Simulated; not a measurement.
## Geometry relaxation of NaYbS2 (part 1 of 2)

The run: geometry relaxation of NaYbS2 (R-3m, 4 atoms in the cell). Method and program: DFT r2SCAN + rVV10+U, scalar-relativistic, plane waves, PAW, Ueff = 4 eV on Yb f.

The run did not end well. It belongs to a series of runs on one base structure; here: volume × 0.96.

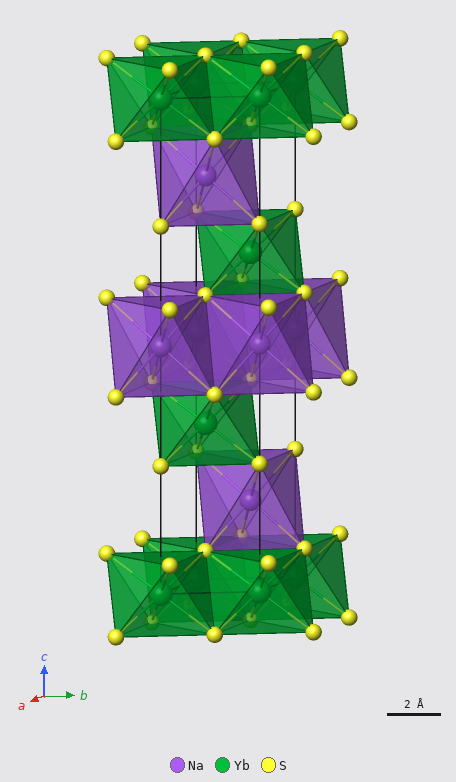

Fig. 1: The starting structure (polyhedral view of the cell 3 times as large as that of the calculation, set on its symmetry axes, seen slightly off an axis; polyhedra are completed across the faces of the cell). An atom can appear more than once, as a periodic image.

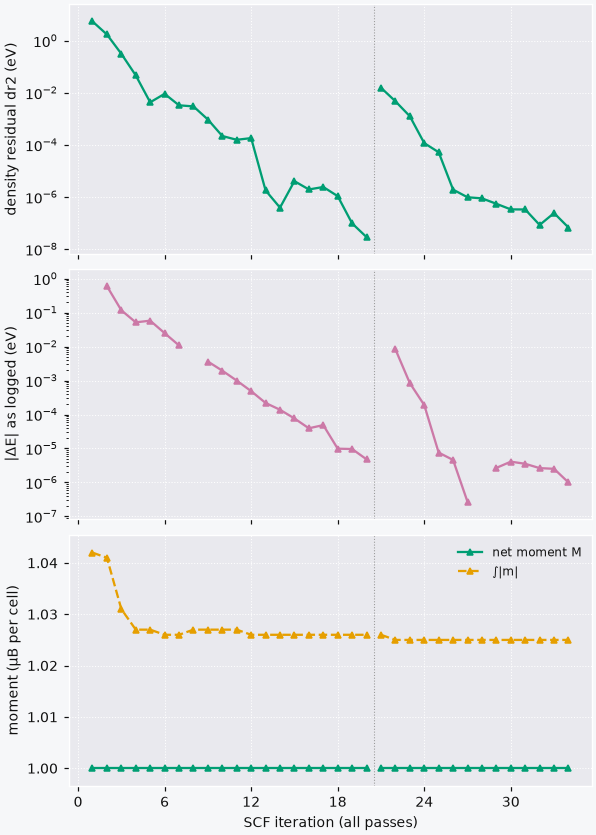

Fig. 2: Convergence of the self-consistent field: density residual dr2, size of the energy change and magnetic moment against the SCF iteration. The dotted lines part the SCF passes of the relaxation: geometry steps, rejected trials and re-solves on a re-selected basis. The passes take 20 and 14 iterations. The net moment stays at 1.0 μB per cell.

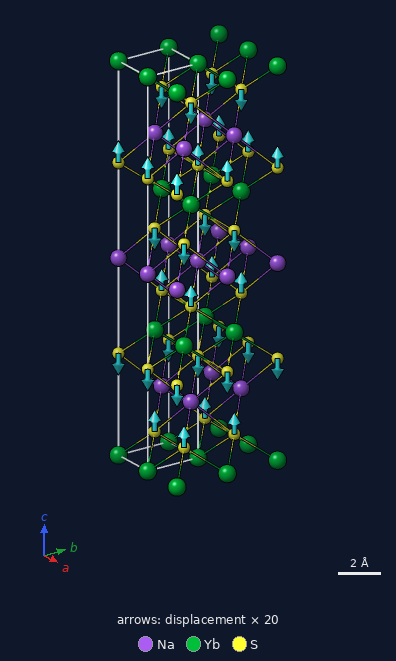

Fig. 3: The starting structure with the displacements (without the part carried along by the change of the cell) as teal arrows, magnified 20 times (ball-and-stick view of the cell 3 times as large as that of the calculation, set on its symmetry axes, repeated 2 × 2 × 1, seen slightly off an axis). The run was cut off at its time limit before the relaxation converged, so the last structure is only a point on the way. The largest moves relative to the cell, 0.055 Å, are those of S3 and S4. Na and Yb stay in place. The drawn cell changes at constant volume: a = b 3.846 → 3.853 Å (+0.2 %), c 19.287 → 19.217 Å (−0.4 %). Distances before and after: Na1–S3 2.834 → 2.799 Å, Yb2–S3 2.654 → 2.685 Å. The space group stays R-3m (No. 166). The energy rises by 0.2 meV per atom in 1 geometry step. The largest force component goes from 0.27 to 0.3 eV/Å. The pressure goes from 3.12 to 1.70 GPa. The line search rejected the trial step at point 1 (counted from 0) and went back. (Atoms are counted from 1 in the order of the input.)

The input and output of the run follow.

Input file
```yaml
crystal:
  lattice:
    - [1.9227922396, 1.110124617, 6.4288901495]
    - [-1.9227922396, 1.110124617, 6.4288901495]
    - [0.0, -2.2202492345, 6.4288901494]
  atoms:
    - { symbol: Na, position: [0.5, 0.5, 0.5] }
    - { symbol: Yb, position: [0.0, 0.0, 0.0], spin: 1.04 }
    - { symbol: S, position: [0.2579889566, 0.2579889566, 0.2579889566] }
    - { symbol: S, position: [0.7420110434, 0.7420110434, 0.7420110434] }
basis:
  ecutwfc: 500
  ecutrho_ratio: 4
kpoints:
  mp_grid: { grid: [8, 8, 8] }
hamiltonian:
  xc: r2scan
  dispersion: rvv10
  hubbard:
    sites:
      - { species: Yb, l: f, u_eff: 4.0, starting_ns: start.occupation_matrices }
    ns_hold: { iters: 6 }
scf:
  occupations: { method: gaussian, width: 0.05 }
  lower_state_search: "off"
output:
  forces: true
  stress: true
  eigenvalues: true
  populations: true
magnetization:
  spin_polarized: true
relax:
  f_tol: 0.01
  max_steps: 40
  cell: { stress_tol: 0.1, fix: [volume] }
```

Command:
```bash
dft run input.yaml --threads 4 --pin off --max-ram 6144MiB --backend cpu --events-out ev --progress --plain --runs-dir out
```

What the program printed
```
basis.fft_grid_basis auto: the FFT boxes are laid along the combinations [[1, 0, -1], [0, 1, -1], [0, 0, 1]] of the cell's own vectors, 3.846, 3.846 and 6.801 Å long. The dense box has 30×30×50 points. Along the cell's own vectors, as sized, it would have 50×50×50, 2.78 times as many. Of the 12 symmetry operations that the crystal satisfies within crystal.symmetry.tolerance (time reversal apart; of a slab, those that keep its plane) the dense box along the cell's own vectors carries 12, and the one as laid loses 8 of those. basis.fft_grid_basis: typed keeps the cell's own vectors: state it where this run's energies or levels are differenced outside the engine with another run's, or held beside a run that keeps those vectors.
Na: projections on atomic orbitals take those of the free atom [He] 2s2 2p6 3s1, of charge +0.00 (hamiltonian.pseudopotentials.projection_atoms); the dataset's partial waves leave at most 1.8e-8 of an orbital's norm unspanned inside its sphere
Yb: projections on atomic orbitals take those of the free atom [Kr 4d10] 4f14 5s2 5p6 5d0 6s2, of charge +0.00 (hamiltonian.pseudopotentials.projection_atoms); the dataset's partial waves leave at most 1.5e-4 of an orbital's norm unspanned inside its sphere
S: projections on atomic orbitals take those of the free atom [Ne] 3s2 3p4, of charge +0.00 (hamiltonian.pseudopotentials.projection_atoms); the dataset's partial waves leave at most 1.6e-7 of an orbital's norm unspanned inside its sphere
hamiltonian.hubbard.sites[].starting_ns: atoms 1 take their starting occupation matrices from start.occupation_matrices, whose run converged (SHA-256 )
Engine: dft, aarch64-unknown-linux-gnu
Pseudopotentials: kind: paw
Pseudopotential: Na, paw, valence charge 9, recommended cutoff 500 eV (meta_gga), Na.paw
Pseudopotential: Yb, paw, valence charge 24, recommended cutoff 500 eV (meta_gga), Yb.paw
Pseudopotential: S, paw, valence charge 6, recommended cutoff 500 eV (meta_gga), S.paw
Functional definition: r2SCAN+rVV10
  parameter k0 = 0.174
  parameter k1 = 0.065
  parameter a1 = 4.9479
  exchange = r2scan_x(k0 = k0, k1 = k1, a1 = a1)
  correlation = r2scan_c + rvv10(11.95, 0.0093)
Crystal: 4 atoms, lattice volume = 82.336 Å³
Basis set: ecut = 500 eV, 2069 PW (Γ), FFT grids on a1−a3, a2−a3, a3, exchange–correlation on 120×120×200 points (64 copies of the dense FFT grid, shifted against one another)
Bands: 28, of which v1, the nominal top of the filled ones, is band 23 counted from 1 (22 counted from 0)
Symmetry: 12 space group operations
Space group: R-3m (ITA 166), of the structure as read, at distance tolerance 4.4e-5 Å
Magnetic group: BNS 166.97 (UNI 1327), of the structure as read, at distance tolerance 4.4e-5 Å
k-points: 65 of 512
Non-local potential: Na, projectors of the file, l = 0: 3, l = 1: 2, l = 2: 1
Non-local potential: Yb, projectors of the file, l = 0: 3, l = 1: 2, l = 2: 2, l = 3: 3
Non-local potential: S, projectors of the file, l = 0: 2, l = 1: 2, l = 2: 2
PAW form: soft (Blöchl's): semilocal exchange-correlation on the pseudo side does not see the compensation charge
rVV10 density: all electrons in the spheres
PAW frozen core: Na, regenerated for the run's functional (the file was generated under x = pbe(κ = 0.804, μ = 0.2195149727645171), c = pbe(β = 0.06672455060314922))
PAW frozen core: Yb, regenerated for the run's functional (the file was generated under x = pbe(κ = 0.804, μ = 0.2195149727645171), c = pbe(β = 0.06672455060314922))
PAW frozen core: S, regenerated for the run's functional (the file was generated under x = pbe(κ = 0.804, μ = 0.2195149727645171), c = pbe(β = 0.06672455060314922))
PAW one-centre angular grid: Na, 302 points (default); XC on 339 of its mesh's 2595 points in the sphere
PAW one-centre angular grid: Yb, 2702 points (default); XC on 160 Gauss nodes
PAW one-centre angular grid: S, 302 points (default); XC on 160 Gauss nodes
Initial density: superposition of atomic densities (chi_scale 0.1, normalization cell, long waves kept (reshape's long-wave potential 0.12 eV rms))
Starting moments: Σ|m| = 1.04 μB on 1 of 4 sites
Initial wavefunctions: pseudopotential atomic-orbital guess
Functional: x = r2scan, c = r2scan + rvv10(b = 11.95, C = 0.0093); τ floored in thin density (d = 2e-4 eV/Å³)
```

Cost: a run of the calculation behind this (4 atoms in its input) was stopped at its time limit after 73 s of wall time on 4 threads of Arm Neoverse V1, with a peak memory of 0.98 GiB. The host was shared, and the program was a development build.
